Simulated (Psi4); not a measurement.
# GaHClO (SMILES [O][GaH][Cl]) at U-wB97X/def2-SVPD

What is the vertical electron affinity of GaHClO at U-wB97X/def2-SVPD? 

The calculation is run with Psi4 1.11.

1 further run of the same task is left out (set aside as unsound or not needed).

### 1 Starting point

GaHClO: 4 atoms, total charge 0, spin state doublet. As SMILES, `[O][GaH][Cl]`. Geometry: relaxed at PBE0-D4/def2-TZVP.

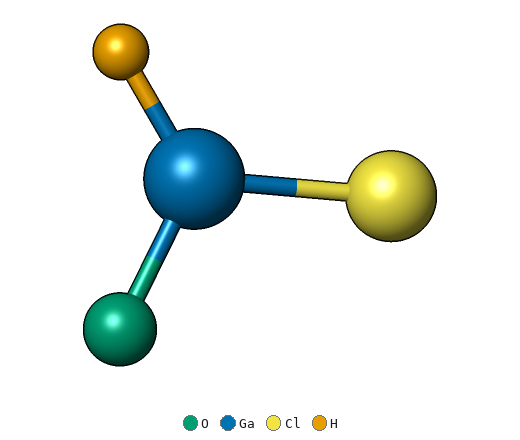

The structure, seen from a chosen angle (oxygen teal, gallium blue, chlorine yellow, hydrogen amber).

### 2 The energy at U-wB97X/def2-SVPD

input.dat reads:

```
memory 2200 MB

molecule geom {
  0 2
  O     -3.28774551    -0.22242076    -0.40099988
  Ga     0.05839254     0.27268748    -0.11565124
  Cl     1.98553524    -2.94287049     1.33943788
  H      1.34869754     2.77884227    -0.86114819
  units au
  symmetry c1
  no_reorient
  no_com
}

set reference uks
set puream true
set e_convergence 1e-09
set d_convergence 1e-08
set scf_type pk
set dft_radial_points 99
set dft_spherical_points 590
set maxiter 100

energy_value, wavefunction = energy("wb97x/def2-SVPD", return_wfn=True)
oeprop(wavefunction, "WIBERG_LOWDIN_INDICES", "DIPOLE", "QUADRUPOLE", title="WB97X")
```

Run with:

```sh
$ psi4 -i input.dat -o output.dat -n 1
```

output.dat (excerpt; [...] marks lines left out):

```text
[...]
  Running in c1 symmetry.
[...]
  Nuclear repulsion =  240.936455086215517
[...]
  Multiplicity = 2
[...]
  Nalpha       = 29
  Nbeta        = 28
[...]
    Number of basis functions: 96
[...]
   @UKS iter   1: -2458.41219996487689   -1.88556e+00   2.72706e-02 DIIS/ADIIS
[...]
   @UKS iter  23: -2460.45759856997984   -1.05047e-10   8.41473e-09 DIIS
[...]
   @S^2 Observed:                7.549490254E-01
[...]
    Orbital Energies [Eh]
    ---------------------
    Alpha Occupied:
       1A   -372.407105     2A   -101.486295     3A    -45.992247
       4A    -40.760775     5A    -40.757407     6A    -40.756412
       7A    -19.274027     8A     -9.557051     9A     -7.322795
      10A     -7.317037    11A     -7.316192    12A     -5.659204
      13A     -3.952893    14A     -3.945408    15A     -3.942219
      16A     -1.108314    17A     -1.019776    18A     -1.007764
      19A     -1.005509    20A     -1.004753    21A     -0.987582
      22A     -0.936038    23A     -0.595070    24A     -0.540449
      25A     -0.493068    26A     -0.473545    27A     -0.466954
      28A     -0.443265    29A     -0.432992
    Alpha Virtual:
[...]
  @UKS Final Energy: -2460.45759856997984
   => Energetics <=
    Nuclear Repulsion Energy =            240.9364550862155170
    One-Electron Energy =               -3902.1738614993437295
    Two-Electron Energy =                1287.9588946600606505
    DFT Exchange-Correlation Energy =     -87.1790868169123740
    Empirical Dispersion Energy =           0.0000000000000000
    VV10 Nonlocal Energy =                  0.0000000000000000
    Total Energy =                      -2460.4575985699798366
[...]
 Multipole Moments:
 ------------------------------------------------------------------------------------
     Multipole            Electronic (a.u.)      Nuclear  (a.u.)        Total (a.u.)
 ------------------------------------------------------------------------------------
 L = 1.  Multiply by 2.5417464519 to convert [e a0] to [Debye]
 Dipole X            :        -10.1508480           10.6110013            0.4601533
 Dipole Y            :         41.2803631          -40.5760103            0.7043529
 Dipole Z            :        -15.3111199           15.1161083           -0.1950116
 Magnitude           :                                                    0.8636455
 L = 2.  Multiply by 1.3450342976 to convert [e a0^2] to [Debye ang]
 Quadrupole XX       :       -185.4314896          155.4188029          -30.0126866
 Quadrupole XY       :         89.6156931          -89.2424112            0.3732819
[...]
```

It took 29 s on 1 thread of Intel Xeon at 2.60GHz (Ice Lake), shared host; peak memory 0.98 GiB.

### 3 The singlet anion

clgaho.in reads:

```
memory 2.2 GB

molecule {
  -1 1
  O
  Ga 1 R2
  Cl 2 R3 1 A3
  H 2 R4 1 A4 3 D4

  R2 = 1.796336
  R3 = 2.127988
  A3 = 112.71711
  R4 = 1.542936
  A4 = 122.68972
  D4 = 179.95921
  units angstrom
  symmetry c1
}

set puream true
set e_convergence 1e-09
set d_convergence 1e-08
set scf_type pk
set dft_radial_points 99
set dft_spherical_points 590

E, wfn = energy('wb97x/def2-SVPD', return_wfn=True)
oeprop(wfn, 'DIPOLE', 'LOWDIN_CHARGES', 'MAYER_INDICES', title='WB97X')
```

Run with:

```sh
$ psi4 -n 1 clgaho.in clgaho.out
```

clgaho.out (excerpt; [...] marks lines left out):

```text
[...]
  Running in c1 symmetry.
[...]
  Nuclear repulsion =  240.936490347664119
[...]
  Multiplicity = 1
[...]
  Nalpha       = 29
  Nbeta        = 29
[...]
    Number of basis functions: 96
[...]
   @RKS iter   1: -2458.68258108271630   -2.15594e+00   2.70673e-02 ADIIS/DIIS
[...]
   @RKS iter  14: -2460.55565650009203   -2.00089e-11   6.95187e-09 DIIS
[...]
    Orbital Energies [Eh]
    ---------------------
    Doubly Occupied:
       1A   -372.164170     2A   -101.294192     3A    -45.749564
       4A    -40.518335     5A    -40.514900     6A    -40.513258
       7A    -18.924144     8A     -9.366306     9A     -7.130930
      10A     -7.126698    11A     -7.125871    12A     -5.416459
      13A     -3.710304    14A     -3.703629    15A     -3.697628
      16A     -0.793795    17A     -0.787545    18A     -0.766212
      19A     -0.763612    20A     -0.761046    21A     -0.737236
      22A     -0.693133    23A     -0.376585    24A     -0.288151
      25A     -0.267909    26A     -0.258882    27A     -0.172788
      28A     -0.133270    29A     -0.122817
[...]
  @RKS Final Energy: -2460.55565650009203
   => Energetics <=
    Nuclear Repulsion Energy =            240.9364903476641189
    One-Electron Energy =               -3915.7953989542274940
    Two-Electron Energy =                1301.5840456238834122
    DFT Exchange-Correlation Energy =     -87.2807935174120502
    Empirical Dispersion Energy =           0.0000000000000000
    VV10 Nonlocal Energy =                  0.0000000000000000
    Total Energy =                      -2460.5556565000920273
[...]
 Multipole Moments:
 ------------------------------------------------------------------------------------
     Multipole            Electronic (a.u.)      Nuclear  (a.u.)        Total (a.u.)
 ------------------------------------------------------------------------------------
 L = 1.  Multiply by 2.5417464519 to convert [e a0] to [Debye]
 Dipole X            :         -0.0011874            0.0009169           -0.0002705
 Dipole Y            :          0.5487244           -0.6152189           -0.0664945
 Dipole Z            :          2.0885440            0.0658202            2.1543642
 Magnitude           :                                                    2.1553902
[...]
```

It took 14 s on 1 thread of Intel Xeon at 2.60GHz (Ice Lake), shared host; peak memory 0.98 GiB.

### 4 Outcome

Level: U-wB97X/def2-SVPD.

| quantity | value |
| --- | --- |
| doublet GaHClO: total energy | -2460.45760 Eh |
| doublet GaHClO: dipole moment | 2.20 D |
| doublet GaHClO: HOMO energy (highest over α and β) | -11.64 eV |
| doublet GaHClO: LUMO energy (lowest over α and β) | -2.20 eV |
| doublet GaHClO: ⟨S²⟩ | 0.755 |
| singlet anion: total energy | -2460.55566 Eh |
| singlet anion: HOMO energy | -3.34 eV |
| singlet anion: LUMO energy | 5.16 eV |
| singlet anion: HOMO–LUMO gap (to an unbound level, set by the basis) | 8.50 eV |
| vertical electron affinity (to the singlet anion) | 2.668 eV |

At fixed nuclei the extra electron is bound by 2.67 eV (62 kcal/mol).
